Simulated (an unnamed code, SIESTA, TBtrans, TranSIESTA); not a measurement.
# C8 chain between two In chains (relaxed at zero bias, lead layers held): electron transport, part 4 of 4

A study of how the conductance of C8 chain between two In chains (relaxed at zero bias, lead layers held) changes with the level of theory. The current runs along the third cell vector; the first and last atoms are layers of the leads.

SIESTA 5.4.2, the unnamed code, TranSIESTA 5.4.2 and TBtrans 5.4.2; PBE, numerical atomic orbitals (DZP), PseudoDojo norm-conserving files converted to PSML; other levels are named step by step (the session's first sound run).

So far, transmission at the Fermi level: step 6 (T(E) at 0 V, case PBE, DZP) 1.17; step 8 (case periodic cell) 0.955; step 10 (case basis TZP) 1.15.

## Step 12: T(E) at 0 V, case functional LDA

This step: LDA, numerical atomic orbitals (DZP), PseudoDojo norm-conserving files converted to PSML; open system by non-equilibrium Green functions (TBtrans 5.4.2).

Contents of TBT.fdf:

```
TS.Voltage 0 eV
%block TBT.k
  1 0 0 0.0
  0 1 0 0.0
  0 0 1 0.0
%endblock TBT.k
%block TBT.Contour.line
  from -2.0125 eV to 2.0125 eV
  delta 0.025 eV
  method mid-rule
%endblock TBT.Contour.line
TBT.T.Bulk true
TBT.DOS.Gf true
TBT.T.Eig 3
TBT.Elecs.Eta 0.0001 eV
TBT.DOS.A true
TBT.Current.Orb true
%include DEV.fdf
```

Command:

```bash
$ OMP_NUM_THREADS=1 mpirun -n 4 tbtrans TBT.fdf > lda.tbt0.out
```

The program printed:

```text
[set-up: chosen lines alone; mixer, timer, moment and ruler lines and repeats of a warning are left out throughout]
                           *  WELCOME TO TBtrans  *
reinit: Reading from file TBT.fdf
reinit: System Label: DEV
tbt: Number of transport k-points = 1
tbt: Electronic temperature (reference)             =  300.0000 K
tbt: No applied bias
tbt:           >> Electrodes <<
tbt: >> Left
tbt:   Chemical shift                               =    0.000000 eV
tbt:   Electronic temperature                       =  300.000000 K
[...]
tbt:   Electronic temperature                       =  300.000000 K
tbt:   Electrode self-energy imaginary Eta          =  0.1000E-03 eV
ts:              >> TBtrans contour <<
 Left principal cell is perfect!
 Right principal cell is perfect!
Region (12): [A]-device
  [ 4 -- 15 ]
  [ 1 -- 3 ]
  [ 4 -- 5 ]
  [ 16 -- 18 ]
  [ 14 -- 15 ]
Region (4): [TRI] device region
tbt: Estimated file size of DEV.TBT.nc: 10.823 MB
[...]
Currents (ensure entire Fermi function window):
Left -> Right, V [V] / I [A]:  0.00000     V /  0.00000     A
Left -> Right, V [V] / P [W]:  0.00000     V /  0.00000     W
```

One spin; set to 0 where a lead has no channel. Table of transmission by energy, zero at the Fermi level:

| energy (eV) | transmission |
| --- | --- |
| -2.0000 | 0 |
| -1.7500 | 0 |
| -1.5000 | 0 |
| -1.2500 | 3.3e-8 |
| -1.0000 | 8.5e-8 |
| -0.7500 | 1.1e-7 |
| -0.5000 | 1.2e-7 |
| -0.2500 | 1.4e-7 |
| 0.0000 | 1.23 |
| 0.2500 | 1.54 |
| 0.5000 | 1.85 |
| 0.7500 | 1.99 |
| 0.8250 | 2.00 |
| 1.0000 | 1.98 |
| 1.2500 | 1.91 |
| 1.5000 | 1.83 |
| 1.7500 | 1.76 |
| 2.0000 | 1.68 |

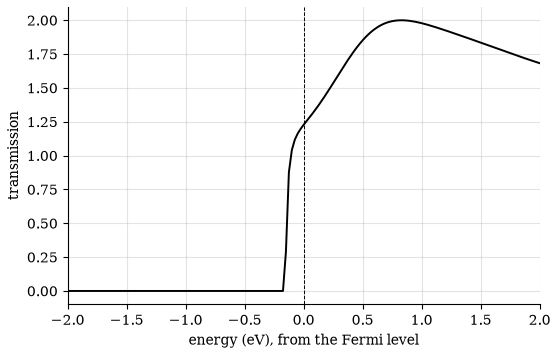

Transmission, plotted against energy.

The conductance is 1.22 G0, 5.0 % over that of the case PBE, DZP. The largest eigenchannels at the Fermi level pass 0.61 and 0.61.

## Step 13: Self-consistent junction, 0 V, case basis TZP, energy shift 0.002 Ry

This step: PBE, numerical atomic orbitals (TZP), PseudoDojo norm-conserving files converted to PSML; open system by non-equilibrium Green functions (TranSIESTA 5.4.2).

Changed here: basis TZP, energy shift 0.002 Ry. A smaller basis is cheaper as a rule and a larger one more complete; the conductance shows what that is worth. The electrode was run again at this level first.

Contents of DEV.fdf:

```
SystemLabel DEV
NumberOfAtoms 18
NumberOfSpecies 2
%block ChemicalSpeciesLabel
  1 49 In
  2 6 C
%endblock ChemicalSpeciesLabel
LatticeConstant 1.0 Ang
%block LatticeVectors
  9.000000 0.000000 0.000000
  0.000000 9.000000 0.000000
  0.000000 0.000000 39.581400
%endblock LatticeVectors
AtomicCoordinatesFormat Ang
%block AtomicCoordinatesAndAtomicSpecies
  4.500000 4.500000 1.475000 1
  4.500000 4.500000 4.425000 1
  4.500000 4.500000 7.375000 1
  4.500000 4.500000 10.280756 1
  4.500000 4.500000 13.163862 1
  4.500000 4.500000 15.242678 2
  4.500000 4.500000 16.513772 2
  4.500000 4.500000 17.856248 2
  4.500000 4.500000 19.123532 2
  4.500000 4.500000 20.457879 2
  4.500000 4.500000 21.725172 2
  4.500000 4.500000 23.067582 2
  4.500000 4.500000 24.338659 2
  4.500000 4.500000 26.417618 1
  4.500000 4.500000 29.300644 1
  4.500000 4.500000 32.206400 1
  4.500000 4.500000 35.156400 1
  4.500000 4.500000 38.106400 1
%endblock AtomicCoordinatesAndAtomicSpecies
XC.Functional GGA
XC.Authors PBE
PAO.BasisSize TZP
PAO.EnergyShift 0.002 Ry
PAO.SplitNorm 0.15
Mesh.Cutoff 250 Ry
ElectronicTemperature 300 K
Spin non-polarized
MaxSCFIterations 200
SCF.MustConverge true
SCF.DM.Tolerance 0.002
SCF.H.Tolerance 0.03 eV
TS.SCF.DM.Tolerance 0.0001
TS.SCF.H.Tolerance 2.205e-04 Ry
SCF.Mixer.Method Pulay
SCF.Mixer.Weight 0.1
SCF.Mixer.History 10
WriteMullikenPop 1
%block kgrid.MonkhorstPack
  1 0 0 0.0
  0 1 0 0.0
  0 0 4 0.0
%endblock kgrid.MonkhorstPack
%block TS.Elecs
  Left
  Right
%endblock TS.Elecs
%block TS.Elec.Left
  HS ELEC.TSHS
  DM-init bulk
  chemical-potential Left
  semi-inf-direction -A3
  electrode-position 1
  bulk true
  Eta 0.0001 eV
  Out-of-core true
  tbt.Out-of-core false
%endblock TS.Elec.Left
%block TS.Elec.Right
  HS ELEC.TSHS
  DM-init bulk
  chemical-potential Right
  semi-inf-direction +A3
  electrode-position end -1
  bulk true
  Eta 0.0001 eV
  Out-of-core true
  tbt.Out-of-core false
%endblock TS.Elec.Right
%block TS.ChemPots
  Left
  Right
%endblock TS.ChemPots
%block TS.ChemPot.Left
  mu V/2
  contour.eq
    begin
      C-Left
      T-Left
    end
%endblock TS.ChemPot.Left
%block TS.Contour.C-Left
  part circle
  from -40.0 eV + V/2 to -10 kT + V/2
  points 25
  method g-legendre
%endblock TS.Contour.C-Left
%block TS.Contour.T-Left
  part tail
  from prev to inf
  points 10
  method g-fermi
%endblock TS.Contour.T-Left
%block TS.ChemPot.Right
  mu -V/2
  contour.eq
    begin
      C-Right
      T-Right
    end
%endblock TS.ChemPot.Right
%block TS.Contour.C-Right
  part circle
  from -40.0 eV - V/2 to -10 kT - V/2
  points 25
  method g-legendre
%endblock TS.Contour.C-Right
%block TS.Contour.T-Right
  part tail
  from prev to inf
  points 10
  method g-fermi
%endblock TS.Contour.T-Right
TS.Elecs.Neglect.Principal true
TS.Contours.Eq.Pole 2.5 eV
%block TS.Contours.nEq
  neq
%endblock TS.Contours.nEq
%block TS.Contour.nEq.neq
  part line
  from -|V|/2 - 5 kT to |V|/2 + 5 kT
  delta 0.02 eV
  method mid-rule
%endblock TS.Contour.nEq.neq
SaveElectrostaticPotential true
DM.UseSaveDM true
SolutionMethod transiesta
TS.Voltage 0 eV
TS.SCF.dQ.Converge false
TS.Contours.nEq.Eta 0.005 eV
```

Command:

```bash
$ OMP_NUM_THREADS=1 mpirun -n 4 siesta DEV.fdf > long.scf0.out
```

The program printed:

```text
[...]
initatomlists: Number of atoms, orbitals, and projectors:     18   356   244
siesta: k-grid: Number of k-points = 3
ts: Voltage                                         =    0.0000 Volts
Attempting to read DM, EDM from TSDE file... Failed...
Attempting to read DM from file... Failed...
InitMesh: MESH = 90 x 90 x 384 = 3110400
[...]
iscf     Eharris(eV)        E_KS(eV)     FreeEng(eV)     dDmax    Ef(eV) dHmax(eV)
[...]
ts-scf:   13   -23766.576115   -23766.563159   -23766.563159  0.000761 -3.582417  0.004461
[...]
ts-q:    83.286    38.255     0.754    38.255     0.754  0.482E-01
ts-scf:   16   -23766.558623   -23766.558400   -23766.558400  0.000027 -3.582417  0.000644
[...]
SCF Convergence by DM+H criterion
max |DM_out - DM_in|         :     0.0000268462
max |H_out - H_in|      (eV) :     0.0006438699
     Q(TS) - Q(dev)          :     0.0481831231
SCF cycle converged after 16 iterations
Total charge                  [Q]  :    162.04818
Excess charge                [dQ]  :  4.81831E-02
siesta:         Total =  -19366.435435
siesta:         Fermi =      -3.582417
dhscf: Vacuum level (max, mean) =    0.950954    0.578153 eV
Job completed
```

The open region is not held to a fixed charge; it ends 0.048 electron over neutrality, which can shift levels.

## Step 14: Transmission at zero bias, case basis TZP, energy shift 0.002 Ry

This step: PBE, numerical atomic orbitals (TZP), PseudoDojo norm-conserving files converted to PSML; open system by non-equilibrium Green functions (TBtrans 5.4.2).

TBT.fdf is that of step 12.

Command:

```bash
$ OMP_NUM_THREADS=1 mpirun -n 4 tbtrans TBT.fdf > long.tbt0.out
```

The program printed:

```text
[set-up: chosen lines alone; mixer, timer, moment and ruler lines and repeats of a warning are left out throughout]
                           *  WELCOME TO TBtrans  *
reinit: Reading from file TBT.fdf
reinit: System Label: DEV
tbt: Number of transport k-points = 1
tbt: Electronic temperature (reference)             =  300.0000 K
tbt: No applied bias
tbt:           >> Electrodes <<
tbt: >> Left
tbt:   Chemical shift                               =    0.000000 eV
tbt:   Electronic temperature                       =  300.000000 K
[...]
Overlap          :  S(64,1208)|@R=2 =   0.00
 Right principal cell is extending out with 64 elements:
    Atom 1 connects with atom 3
    Orbital 20 connects with orbital 64
    Hamiltonian value: |H(20,1846)|@R=-2 =  0.326E-03 eV
    Overlap          :  S(20,1846)|@R=-2 =   0.00
Region (12): [A]-device
  [ 4 -- 15 ]
  [ 1 -- 3 ]
  [ 4 -- 8 ]
  [ 16 -- 18 ]
  [ 11 -- 15 ]
Region (4): [TRI] device region
tbt: Estimated file size of DEV.TBT.nc: 22.964 MB
[...]
Currents (ensure entire Fermi function window):
Left -> Right, V [V] / I [A]:  0.00000     V /  0.00000     A
Left -> Right, V [V] / P [W]:  0.00000     V /  0.00000     W
```

One spin; set to 0 where a lead has no channel. The transmission by energy, zero at the Fermi level:

| energy (eV) | transmission |
| --- | --- |
| -2.000 | 8.9e-8 |
| -1.800 | 0 |
| -1.600 | 0 |
| -1.400 | 0 |
| -1.200 | 7.6e-8 |
| -1.000 | 1.9e-7 |
| -0.800 | 2.4e-7 |
| -0.600 | 2.8e-7 |
| -0.400 | 3.2e-7 |
| -0.200 | 4.0e-7 |
| 0.000 | 1.15 |
| 0.200 | 1.41 |
| 0.400 | 1.71 |
| 0.600 | 1.93 |
| 0.800 | 2.00 |
| 1.000 | 1.96 |
| 1.200 | 1.88 |
| 1.400 | 1.81 |
| 1.600 | 1.74 |
| 1.800 | 1.67 |
| 2.000 | 1.62 |

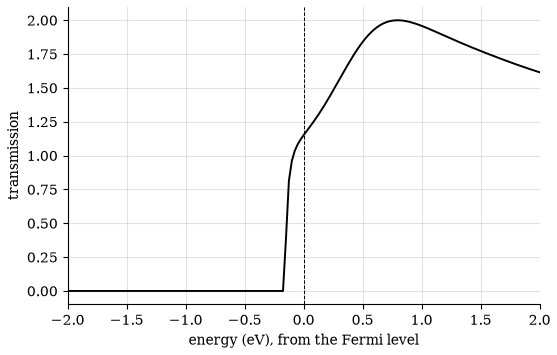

Transmission against energy.

The conductance is 1.14 G0, 1.5 % under that of the case PBE, DZP. The largest eigenchannels at the Fermi level pass 0.58 and 0.58.

## Step 15: The ladder of levels

This step: transmission of one junction over levels of basis, functional and code (SIESTA post-processed).

The levels are set side by side. They share one geometry, unless a row names other leads, so they differ by the settings that each row names.

Ladder, by row:

| level | program | T at E_F, sum over listed spins | conductance (G0) | r.m.s. of T(E) from the first row |
| --- | --- | --- | --- | --- |
| PBE, DZP | TBtrans | 1.167 | 1.159 | 0 |
| periodic cell | TBtrans | 0.9547 | 0.9424 | 0.07438 |
| basis TZP | TBtrans | 1.154 | 1.146 | 0.006108 |
| functional LDA | TBtrans | 1.228 | 1.217 | 0.03157 |
| basis TZP, energy shift 0.002 Ry | TBtrans | 1.151 | 1.141 | 0.0171 |

1e-10 stands for smaller values and for energies where a level's lead has no channel. Table of transmission by energy, zero at the Fermi level:

| energy (eV) | PBE, DZP | periodic cell | basis TZP | functional LDA | basis TZP, energy shift 0.002 Ry |
| --- | --- | --- | --- | --- | --- |
| -2.000 | 1.4e-7 | 1.4e-7 | 1.3e-7 | 1.0e-10 | 8.9e-8 |
| -1.500 | 1.0e-10 | 1.0e-10 | 1.0e-10 | 1.0e-10 | 1.0e-10 |
| -1.000 | 1.6e-7 | 1.6e-7 | 1.6e-7 | 8.5e-8 | 1.9e-7 |
| -0.500 | 2.3e-7 | 2.3e-7 | 2.5e-7 | 1.2e-7 | 3.0e-7 |
| 0.000 | 1.17 | 0.955 | 1.15 | 1.23 | 1.15 |
| 0.500 | 1.81 | 1.75 | 1.82 | 1.85 | 1.84 |
| 0.825 | 2.00 | 2.00 | 2.00 | 2.00 | 2.00 |
| 0.850 | 2.00 | 2.00 | 2.00 | 2.00 | 2.00 |
| 1.000 | 1.98 | 1.97 | 1.97 | 1.98 | 1.96 |
| 1.500 | 1.80 | 1.79 | 1.79 | 1.83 | 1.77 |
| 2.000 | 1.63 | 1.66 | 1.63 | 1.68 | 1.62 |

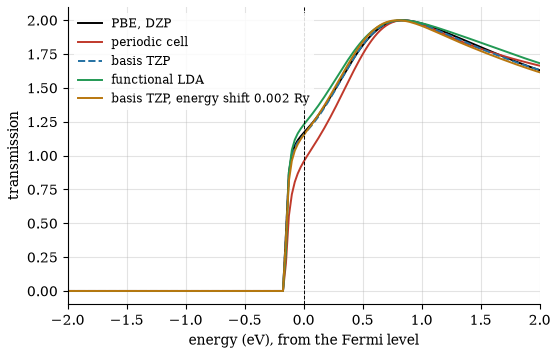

Transmission against energy.

## Step 16: The junction at zero bias: negf = false, bias = [0] and bulk = false

This step: PBE, numerical atomic orbitals (DZP), PseudoDojo norm-conserving files converted to PSML; periodic run of the junction (SIESTA 5.4.2).

Changed here: periodic cell, bulk no. A periodic run needs no contour and no self-energies in its cycle; at zero bias it agrees with the open one where the leads screen well.

DEV.fdf: that of step 13 with these lines changed.

```diff
@@ -36,4 +36,4 @@
 XC.Authors PBE
-PAO.BasisSize TZP
-PAO.EnergyShift 0.002 Ry
+PAO.BasisSize DZP
+PAO.EnergyShift 0.01 Ry
 PAO.SplitNorm 0.15
@@ -44,6 +44,4 @@
 SCF.MustConverge true
-SCF.DM.Tolerance 0.002
-SCF.H.Tolerance 0.03 eV
-TS.SCF.DM.Tolerance 0.0001
-TS.SCF.H.Tolerance 2.205e-04 Ry
+SCF.DM.Tolerance 0.0001
+SCF.H.Tolerance 0.001 eV
 SCF.Mixer.Method Pulay
@@ -63,3 +61,2 @@
   HS ELEC.TSHS
-  DM-init bulk
   chemical-potential Left
@@ -67,3 +64,3 @@
   electrode-position 1
-  bulk true
+  bulk false
   Eta 0.0001 eV
@@ -74,3 +71,2 @@
   HS ELEC.TSHS
-  DM-init bulk
   chemical-potential Right
@@ -78,3 +74,3 @@
   electrode-position end -1
-  bulk true
+  bulk false
   Eta 0.0001 eV
@@ -140,5 +136,3 @@
 DM.UseSaveDM true
-SolutionMethod transiesta
-TS.Voltage 0 eV
-TS.SCF.dQ.Converge false
-TS.Contours.nEq.Eta 0.005 eV
+SolutionMethod diagon
+TS.HS.Save true
```

Command:

```bash
$ OMP_NUM_THREADS=1 mpirun -n 4 siesta DEV.fdf > dzp.v0.scf0.out
```

The program printed:

```text
[...]
initatomlists: Number of atoms, orbitals, and projectors:     18   284   244
siesta: k-grid: Number of k-points = 3
Attempting to read DM from file... Failed...
InitMesh: MESH = 90 x 90 x 384 = 3110400
[...]
iscf     Eharris(eV)        E_KS(eV)     FreeEng(eV)     dDmax    Ef(eV) dHmax(eV)
[...]
scf:   19   -19356.679947   -19356.680014   -19356.767293  0.000279 -3.505146  0.005728
   scf:   20   -19356.679991   -19356.680003   -19356.767295  0.000093 -3.505473  0.004964
   scf:   21   -19356.680032   -19356.680018   -19356.767296  0.000052 -3.505580  0.002117
   scf:   22   -19356.680021   -19356.680020   -19356.767296  0.000033 -3.505670  0.000621
[...]
SCF Convergence by DM+H criterion
max |DM_out - DM_in|         :     0.0000329487
max |H_out - H_in|      (eV) :     0.0006208640
SCF cycle converged after 22 iterations
siesta:         Total =  -19356.680020
siesta:         Fermi =      -3.505670
dhscf: Vacuum level (max, mean) =    0.707180    0.150596 eV
Job completed
```

## Step 17: T(E) at 0 V: negf = false, bias = [0] and bulk = false

This step: PBE, numerical atomic orbitals (DZP), PseudoDojo norm-conserving files converted to PSML; Hamiltonian of the periodic cell between leads' self-energies (TBtrans 5.4.2).

TBT.fdf: that of step 14 with these lines changed.

```diff
@@ -1,2 +1,3 @@
 TS.Voltage 0 eV
+TBT.HS DEV.TSHS
 %block TBT.k
```

Command:

```bash
$ OMP_NUM_THREADS=1 mpirun -n 4 tbtrans TBT.fdf > dzp.v0.tbt0.out
```

The program printed:

```text
[set-up: chosen lines alone; mixer, timer, moment and ruler lines and repeats of a warning are left out throughout]
                           *  WELCOME TO TBtrans  *
reinit: Reading from file TBT.fdf
reinit: System Label: DEV
tbt: Number of transport k-points = 1
tbt: Electronic temperature (reference)             =  300.0000 K
tbt: No applied bias
tbt:           >> Electrodes <<
tbt: >> Left
tbt:   Chemical shift                               =    0.000000 eV
tbt:   Electronic temperature                       =  300.000000 K
[...]
tbt:   Electronic temperature                       =  300.000000 K
tbt:   Electrode self-energy imaginary Eta          =  0.1000E-03 eV
ts:              >> TBtrans contour <<
 Left principal cell is perfect!
 Right principal cell is perfect!
Region (12): [A]-device
  [ 4 -- 15 ]
  [ 1 -- 3 ]
  [ 4 -- 5 ]
  [ 16 -- 18 ]
  [ 14 -- 15 ]
Region (4): [TRI] device region
tbt: Estimated file size of DEV.TBT.nc: 10.823 MB
[...]
Currents (ensure entire Fermi function window):
Left -> Right, V [V] / I [A]:  0.00000     V /  0.00000     A
Left -> Right, V [V] / P [W]:  0.00000     V /  0.00000     W
```

One spin; set to 0 where a lead has no channel. Transmission against energy, zero at the Fermi level:

| energy (eV) | transmission |
| --- | --- |
| -2.0000 | 1.3e-7 |
| -1.7500 | 0 |
| -1.5000 | 0 |
| -1.2500 | 4.9e-8 |
| -1.0000 | 1.6e-7 |
| -0.7500 | 2.0e-7 |
| -0.5000 | 2.2e-7 |
| -0.2500 | 2.5e-7 |
| 0.0000 | 1.47 |
| 0.2500 | 1.15 |
| 0.5000 | 1.70 |
| 0.7500 | 1.99 |
| 0.8000 | 2.00 |
| 1.0000 | 1.95 |
| 1.2500 | 1.87 |
| 1.5000 | 1.82 |
| 1.7500 | 1.76 |
| 2.0000 | 1.68 |

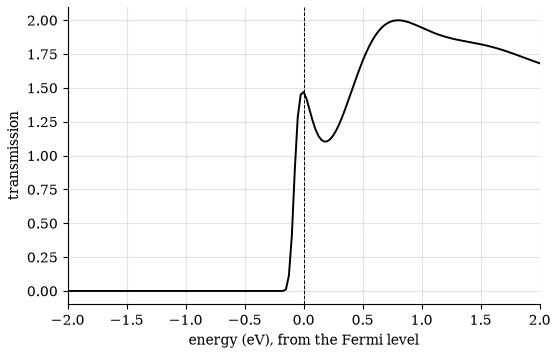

Transmission against energy.

The conductance is 1.33 G0, 15 % over that of the case PBE, DZP. The largest eigenchannels at the Fermi level pass 0.74 and 0.74.

## Step 18: Summary of results

* conductance, PBE, DZP: 1.16 G₀
* conductance, periodic cell: 0.942 G₀
* conductance, basis TZP: 1.15 G₀
* conductance, functional LDA: 1.22 G₀
* conductance, basis TZP, energy shift 0.002 Ry: 1.14 G₀
* conductance, periodic cell, bulk no: 1.33 G₀
* largest force component left on a free atom in the relaxation shown, at its settings: 0.0455 eV/Å

What this shows: The conductance is 1.16 G0 by PBE, DZP and spans 0.942 (periodic cell) to 1.22 G0 (functional LDA) over the 5 levels of the ladder counted here; side tests aren't counted. So the choice matters moderately. In the case PBE, DZP the junction passes 39 % of what the lead's channels allow. The first level has open boundaries; rungs on a periodic cell are best compared with each other, since against an open run the change of boundary enters too. The leads are evenly spaced chains of single atoms, an idealisation: real ones can dimerise or buckle, and some carry moments. Of the session's 21 records, 5 are not shown: repeated electrode runs and relaxations, cycles of the same form as earlier ones, some side tests of settings, or summaries that rest on unsound runs.

[Logs are printed without paths, hosts, clocks, repeated set-up lines and the standing remarks that a program may print on its own settings, such as how far it seeks lower states.]

[Hosts, paths, dates, database ids (printed as entryN), source tags and the programs' standing remarks are cut or masked in the printed files.]

[The hand estimate by Mott's formula is printed only where it lies within 25 % of the full integral.]
